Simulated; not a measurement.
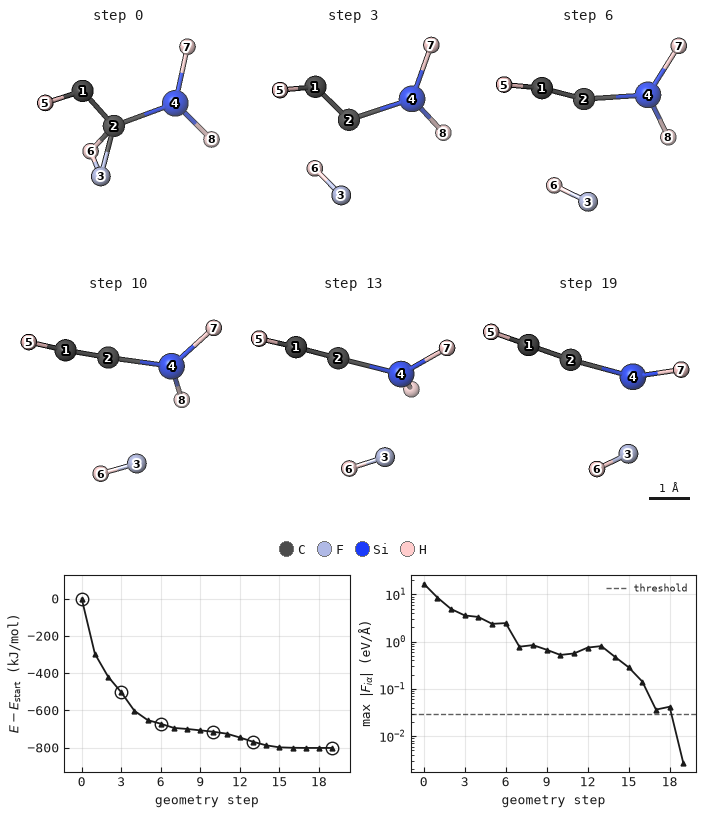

Frames of a relaxation of C$_{2}$H$_{4}$FSi (charge +1), marked on the history of the run. A ball-and-stick model, seen at a tilt.



Computed with an electronic-structure code, RKS PBE-D4/def2-SVP.

The input:
```yaml
crystal:
  periodic: [false, false, false]
  atoms:
    - {symbol: C, position_ang: [-0.471623, 1.256054, -0.059212]}
    - {symbol: C, position_ang: [0.119701, 0.230446, 0.575719]}
    - {symbol: F, position_ang: [0.526234, 0.329600, 1.829120]}
    - {symbol: Si, position_ang: [0.364364, -1.322531, -0.312564]}
    - {symbol: H, position_ang: [-0.636370, 2.207614, 0.439463]}
    - {symbol: H, position_ang: [-0.263041, 0.149545, 1.560891]}
    - {symbol: H, position_ang: [-0.110741, -1.369168, -1.703888]}
    - {symbol: H, position_ang: [1.006452, -2.486488, 0.319182]}
basis:
  gaussian: {orbitals: def2-SVP}
total_charge: 1
hamiltonian: {xc: pbe, dispersion: d4}
relax: {f_tol: 0.03, max_steps: 250}
```

Command:
```bash
dft run in.yaml --threads 2 --pin off --events-out ev --progress --plain --max-ram 4352MiB
```

**Describe the path.**

After 19 geometry steps the energy has fallen by 801.6 kJ/mol. Largest force component: 17 eV/Å at the start, 0.0027 eV/Å at the end. H7 moves most after the best rigid fit: 1.68 Å. By element the largest moves are H 1.68 Å, F 1.53 Å, C 0.93 Å, Si 0.34 Å. Among the contacts that change: C2–H6 1.060 → 2.846 Å, C2–F3 1.321 → 2.843 Å, F3–Si4 2.710 → 1.960 Å, C1–C2 1.343 → 1.231 Å. Bonds break, among them: C2–F3 (1.32 → 2.84 Å), C2–H6 (1.06 → 2.85 Å). Among the angles between lasting bonds that change: C2–C1–H5 121.2° → 180.0°, C1–C2–Si4 118.9° → 176.2°, C2–Si4–H8 121.9° → 117.7°. The run took 40 s on 2 threads of Intel Xeon Platinum 8259CL @ 2.50GHz, on a shared host. From step 0 to 3: F and H atoms move most (0.51 Å), energy −502.6 kJ/mol. From step 3 to 6: C2 moves most (0.54 Å), energy −169.0 kJ/mol. From step 6 to 10: H6 moves most (0.62 Å), energy −43.2 kJ/mol. From step 10 to 13: H7 moves most (0.58 Å), energy −53.5 kJ/mol. From step 13 to 19: H7 moves most (0.54 Å), energy −33.2 kJ/mol.

```json
{"step": "0", "E − E(0), kJ/mol": "0.00", "largest force component, eV/Å": "16.8069"}
{"step": "1", "E − E(0), kJ/mol": "-296.05", "largest force component, eV/Å": "8.5662"}
{"step": "2", "E − E(0), kJ/mol": "-418.66", "largest force component, eV/Å": "4.8989"}
{"step": "3", "E − E(0), kJ/mol": "-502.63", "largest force component, eV/Å": "3.5771"}
{"step": "4", "E − E(0), kJ/mol": "-602.23", "largest force component, eV/Å": "3.3247"}
{"step": "5", "E − E(0), kJ/mol": "-651.87", "largest force component, eV/Å": "2.3745"}
{"step": "6", "E − E(0), kJ/mol": "-671.63", "largest force component, eV/Å": "2.4616"}
{"step": "7", "E − E(0), kJ/mol": "-694.24", "largest force component, eV/Å": "0.7794"}
{"step": "8", "E − E(0), kJ/mol": "-699.64", "largest force component, eV/Å": "0.8427"}
{"step": "9", "E − E(0), kJ/mol": "-707.12", "largest force component, eV/Å": "0.6720"}
{"step": "10", "E − E(0), kJ/mol": "-714.85", "largest force component, eV/Å": "0.5215"}
{"step": "11", "E − E(0), kJ/mol": "-724.92", "largest force component, eV/Å": "0.5609"}
{"step": "12", "E − E(0), kJ/mol": "-745.48", "largest force component, eV/Å": "0.7470"}
{"step": "13", "E − E(0), kJ/mol": "-768.38", "largest force component, eV/Å": "0.8033"}
{"step": "14", "E − E(0), kJ/mol": "-787.49", "largest force component, eV/Å": "0.4748"}
{"step": "15", "E − E(0), kJ/mol": "-798.31", "largest force component, eV/Å": "0.2857"}
{"step": "16", "E − E(0), kJ/mol": "-800.64", "largest force component, eV/Å": "0.1426"}
{"step": "17", "E − E(0), kJ/mol": "-801.50", "largest force component, eV/Å": "0.0363"}
{"step": "18", "E − E(0), kJ/mol": "-801.56", "largest force component, eV/Å": "0.0418"}
{"step": "19", "E − E(0), kJ/mol": "-801.57", "largest force component, eV/Å": "0.0027"}
```
